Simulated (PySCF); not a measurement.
Input

```
{"job": {"kind": "sp", "xc": "CAM-B3LYP", "basis": "ma-def2-TZVP", "d3": "d3bj", "grid": 2}, "charge": 0, "multiplicity": 1}
C      0.566847    -0.005955    -0.005516
O     -0.561347     0.008487    -0.022800
```

Command:

```sh
OMP_NUM_THREADS=1 python redox_run.py task.json out
```

Geometry: PBE0-D3(BJ)/ma-def2-SVP.

These are results of DFT single point, gas phase, functional CAM-B3LYP in PySCF 2.14.0, density-fitted response routines, not measurements.

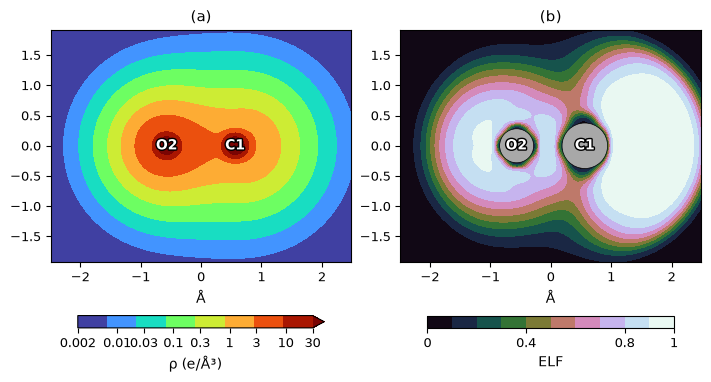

CO (carbon monoxide). (a) total electron density; (b) electron localisation function on a plane that holds the molecular axis. Grey discs cover the atomic cores in the ELF map.

### What do the fields say about this system?

The plane passes through C and O nuclei. C–O (1.13 Å): ρ at the midpoint is about 4.2 e/Å³; the ELF peaks at about 0.85 between the atoms (a short, multiple covalent bond). The ELF also peaks beside O2 and C1, away from the bonds: lone-pair regions.

The PySCF run behind this (2 atoms in its input) took 0.65 s of wall time on one thread of Arm Neoverse V2, with a peak memory of 0.36 GiB. The host was shared, so the time is rough.
